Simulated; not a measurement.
A series of calculations on GeH₄OClF

**1. Relaxation**

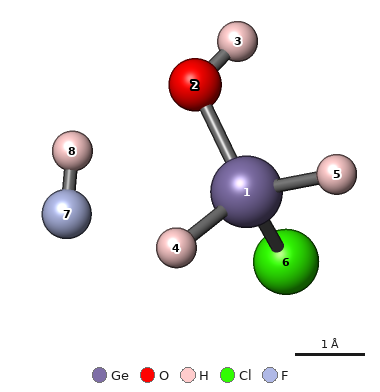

Starting structure of GeH$_{4}$OClF. Style: ball-and-stick. Shown at a tilt.

The run was meant to prepare an end point of a later path (reaction) calculation, from a guessed geometry; whether the relaxed structure still is that end point isn't judged here.

These are results of RKS B3LYP/def2-SVP, not measurements.

The input:
```yaml
crystal:
  periodic: [false, false, false]
  atoms:
    - { symbol: Ge, position_ang: [-0.164035, 0.113404, 0.024598] }
    - { symbol: O, position_ang: [-0.208101, 0.006891, 1.800729] }
    - { symbol: H, position_ang: [-1.081857, 0.198784, 2.169634] }
    - { symbol: H, position_ang: [1.291738, -0.015416, -0.39966] }
    - { symbol: H, position_ang: [-0.848526, 1.425599, -0.410316] }
    - { symbol: Cl, position_ang: [-1.356139, -1.473107, -0.859241] }
    - { symbol: F, position_ang: [1.36019, -2.136552, 1.001275] }
    - { symbol: H, position_ang: [1.01013, -1.826002, 1.802481] }
basis:
  gaussian: { orbitals: def2-SVP }
hamiltonian:
  xc: b3lyp
relax:
  f_tol: 0.03
  max_steps: 50
output:
  orbitals: {}
```

Launched with:
```bash
dft run input.yaml --threads 2 --pin off --max-ram 3072MiB --backend cpu --events-out ev --progress --plain --runs-dir out
```

### Predict the outcome.

After 8 accepted moves (10 points after the start) the energy has fallen by 4.31 kcal/mol. The largest force component goes from 0.5 to 0.0045 eV/Å. The line search rejected the trial steps at points 3, 9 of the run, counted from 0. F7 moves most after the best rigid fit: 0.44 Å. Largest moves by element: F 0.44 Å, H 0.35 Å, Cl 0.25 Å, O 0.22 Å, Ge 0.11 Å. Some distances before and after: Ge1–O2 1.780 → 1.805 Å, F7–H8 0.928 → 0.944 Å, Ge1–H5 1.543 → 1.537 Å, Ge1–Cl6 2.172 → 2.167 Å. Bond angles that change, for instance: O2–Ge1–H4 107.3° → 104.9°. Cost: 30 s on 2 threads of Arm Neoverse V1 (shared host), peak memory 0.22 GiB.

History of the run:

```json
{"step": "0", "E − E(0), kcal/mol": "0.00", "largest force component, eV/Å": "0.5039", "note": ""}
{"step": "1", "E − E(0), kcal/mol": "-0.36", "largest force component, eV/Å": "1.7947", "note": ""}
{"step": "2", "E − E(0), kcal/mol": "-3.12", "largest force component, eV/Å": "0.8730", "note": ""}
{"step": "3", "E − E(0), kcal/mol": "-0.78", "largest force component, eV/Å": "0.8287", "note": "rejected"}
{"step": "4", "E − E(0), kcal/mol": "-4.16", "largest force component, eV/Å": "0.2035", "note": ""}
{"step": "5", "E − E(0), kcal/mol": "-4.23", "largest force component, eV/Å": "0.0777", "note": ""}
{"step": "6", "E − E(0), kcal/mol": "-4.27", "largest force component, eV/Å": "0.0703", "note": ""}
{"step": "7", "E − E(0), kcal/mol": "-4.30", "largest force component, eV/Å": "0.1023", "note": ""}
{"step": "8", "E − E(0), kcal/mol": "-4.31", "largest force component, eV/Å": "0.0338", "note": ""}
{"step": "9", "E − E(0), kcal/mol": "-4.31", "largest force component, eV/Å": "0.0364", "note": "rejected"}
{"step": "10", "E − E(0), kcal/mol": "-4.31", "largest force component, eV/Å": "0.0045", "note": ""}
```

Final geometry:

```xyz
8

Ge   -0.1863    0.1331   -0.0801
O    -0.1105   -0.1617    1.6990
H    -0.9685   -0.1319    2.1455
H     1.2424   -0.0683   -0.5730
H    -0.8068    1.5194   -0.3160
Cl   -1.5261   -1.3241   -0.9628
F     1.4612   -2.1715    1.4315
H     0.8981   -1.5014    1.7855
```

The end point in the same view:

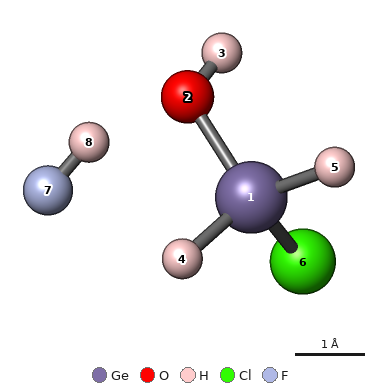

Limits of the set-up: the start holds two separate molecules, 2.2 Å apart at their closest, whose relative position is a soft coordinate and is computed without a dispersion correction.

**2. Relaxation**

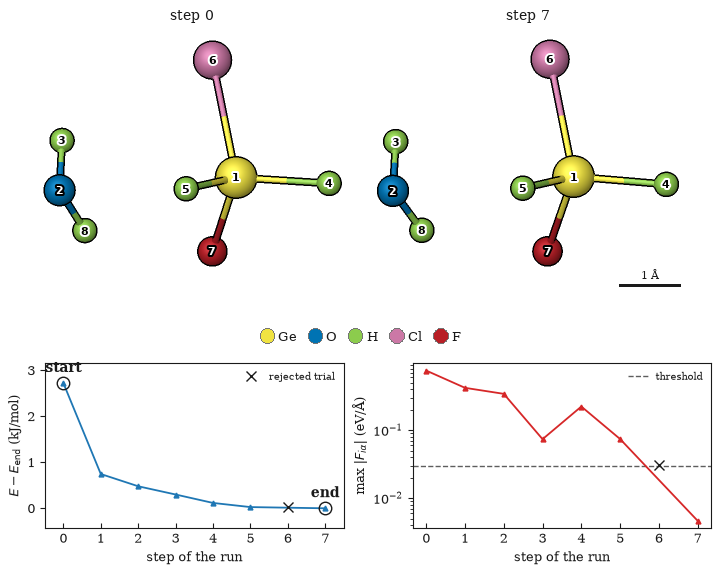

First and last geometry of a relaxation of GeH$_{4}$OClF, with the history of the run. Style: ball-and-stick. Shown at a tilt.

The run was meant to prepare an end point of a later path (reaction) calculation, from a guessed geometry; whether the relaxed structure still is that end point isn't judged here.

Level of theory: RKS B3LYP/def2-SVP.

Input
```yaml
crystal:
  periodic: [false, false, false]
  atoms:
    - { symbol: Ge, position_ang: [0.402555, -0.24669, -0.398068] }
    - { symbol: O, position_ang: [-0.584551, -0.193609, 2.404831] }
    - { symbol: H, position_ang: [-1.272854, -0.839749, 2.188145] }
    - { symbol: H, position_ang: [1.120825, -0.409185, -1.745908] }
    - { symbol: H, position_ang: [0.143535, 1.186229, 0.057267] }
    - { symbol: Cl, position_ang: [-1.44255, -1.387225, -0.559209] }
    - { symbol: F, position_ang: [1.40961, -1.066482, 0.725612] }
    - { symbol: H, position_ang: [0.226831, -0.749688, 2.456829] }
basis:
  gaussian: { orbitals: def2-SVP }
hamiltonian:
  xc: b3lyp
relax:
  f_tol: 0.03
  max_steps: 50
output:
  orbitals: {}
```

Command:
```bash
dft run input.yaml --threads 2 --pin off --max-ram 3072MiB --backend cpu --events-out ev --progress --plain --runs-dir out
```

**Read the history and describe the run.**

It converged. H3 moves most after the best rigid fit: 0.053 Å. Largest moves by element: H 0.053 Å, O 0.048 Å, Cl 0.035 Å, Ge 0.030 Å, F 0.023 Å. Near-neighbour distances that change, for instance: Ge1–F7 1.717 → 1.756 Å, O2–H8 0.985 → 0.969 Å, Ge1–Cl6 2.175 → 2.170 Å. After 6 accepted moves (7 points after the start) the energy has fallen by 2.72 kJ/mol. The largest force component goes from 0.75 to 0.0046 eV/Å. The line search rejected the trial step at point 6 of the run, counted from 0. The run took 22 s on 2 threads of Arm Neoverse V1 (shared host), peak memory 0.22 GiB.

**3. Path**

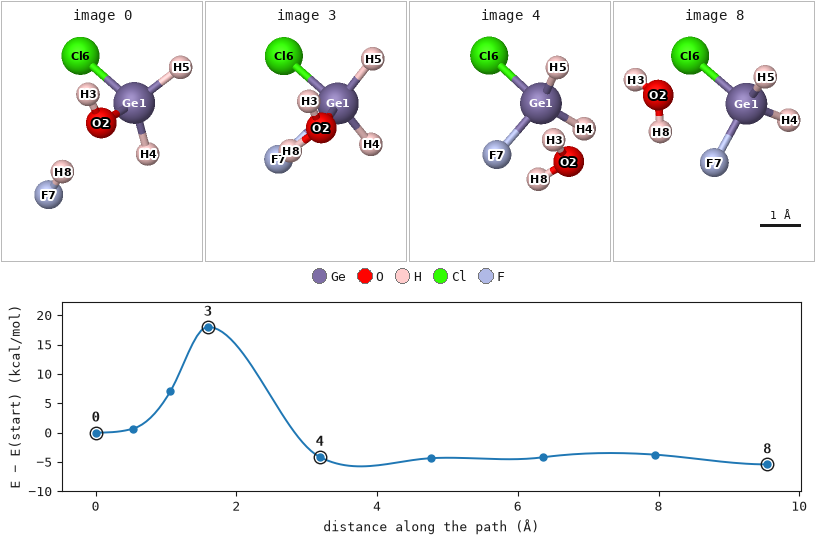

NEB run on GeH$_{4}$OClF. Images are numbered from 0 (start) to 8 (end). Style: ball-and-stick. Shown from a free direction.

Method: RKS B3LYP/def2-SVP. Set-up: 7 movable images; climbing image; force threshold 0.05 eV/Å; iteration limit 60; starting path through a guess of the saddle point.

### What happens along the path, and what is the barrier?

The path has more than one stage, and so few images may leave a stage unresolved. Breaking: F7–H8 (0.94 → 1.22 at the top → 2.09 Å), Ge1–O2 (1.80 → 1.99 at the top → 3.04 Å). Forming: Ge1–F7 (3.21 → 2.08 at the top → 1.76 Å), O2–H8 (1.68 → 1.14 at the top → 0.97 Å). The highest point, image 3, lies 18.0 kcal/mol above the start and 23.4 kcal/mol above the end; the end is at −5.4 kcal/mol relative to the start. The band converged in 27 iterations. The largest component of the band force went from 4.7 to 0.038 eV/Å. The climbing image converged on the top of the path. Its vibrational analysis gives one imaginary mode (589i cm⁻¹), as a transition state must have.

Cost: 7.4 min on 2 threads of Arm Neoverse V1, on a shared host, peak memory 0.26 GiB.
